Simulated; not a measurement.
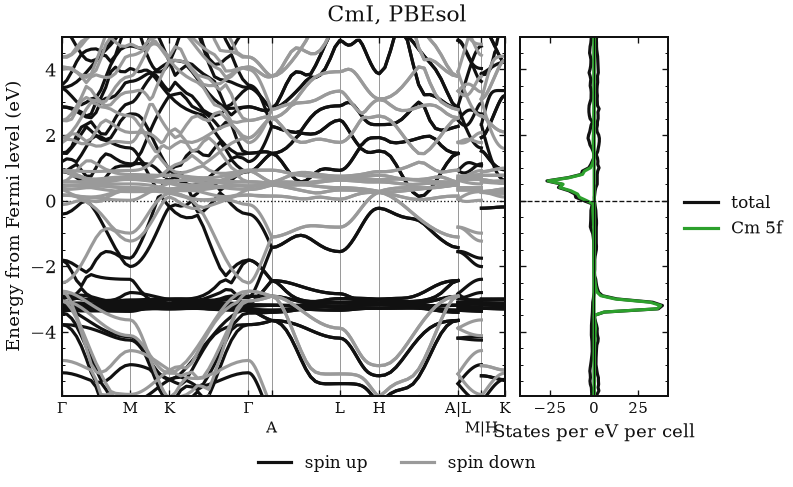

Band structure and density of states. Energies are counted from the Fermi level. The partial curves are projected on Löwdin-orthogonalised atomic shells. Spin-down states are drawn negative.

System: CmI, space group P6_3/mmc (No. 194), 4 atoms in the cell, LaI type.

```cif
data_structure
_symmetry_space_group_name_H-M 'P6_3/mmc'
_symmetry_Int_Tables_number 194
_cell_length_a 3.7395
_cell_length_b 3.7395
_cell_length_c 9.4409
_cell_angle_alpha 90.000
_cell_angle_beta 90.000
_cell_angle_gamma 120.000
_cell_volume 114.33
loop_
_atom_site_label
_atom_site_type_symbol
_atom_site_symmetry_multiplicity
_atom_site_Wyckoff_symbol
_atom_site_fract_x
_atom_site_fract_y
_atom_site_fract_z
_atom_site_occupancy
Cm1 Cm 2 a 0.00000 0.00000 0.00000 1
I1 I 2 c 0.33333 0.66667 0.25000 1
```

Method: DFT PBEsol, scalar-relativistic, plane waves, PAW, spin-polarised, 10×10×4 k mesh.

Q: Metal, semiconductor or insulator?

A: A metal: bands cross the Fermi level along this path.

Q: What is the density of states at the Fermi level?

A: The density of states at the Fermi level isn't well fixed here: it changes fast, and within 0.3 eV it runs from 1.6 to 15 per eV and cell.

The run may have settled in a state above the lowest, so this need not be the ground state. The structure was built from a prototype or by substitution, so it need not be a known phase. Spin-orbit coupling is left out, which matters for Cm.

Cost: a run of the calculation behind this (4 atoms in its input, 3 SCF iterations) took 20 s (wall time) on 4 threads of Intel Xeon 6975P-C (Granite Rapids), with a peak memory of 1.2 GiB. The command was `dft run input.yaml --threads 4 --pin off --max-ram 4096MiB --backend cpu --events-out ev --progress --plain --runs-dir out`. The host was shared with other jobs. The program was a development build.
